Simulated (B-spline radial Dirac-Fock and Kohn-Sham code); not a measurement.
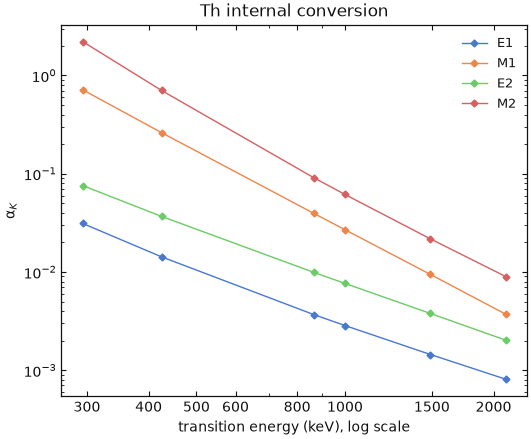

Fig. 1. K-shell internal conversion coefficients against transition energy, at the marked points and joined by straight lines (also across edges). System: thorium (Z = 90). Computed with a B-spline radial atomic code: a Dirac–Hartree–Slater potential of the neutral atom, no hole, surface-current nucleus.

Summarise the result.

E1 goes from 0.0312 at 294 keV to 8.09 × 10⁻⁴ at 2120 keV; M1 goes from 0.716 at 294 keV to 0.00371 at 2120 keV; E2 goes from 0.0758 at 294 keV to 0.00202 at 2120 keV; M2 goes from 2.21 at 294 keV to 0.00896 at 2120 keV.
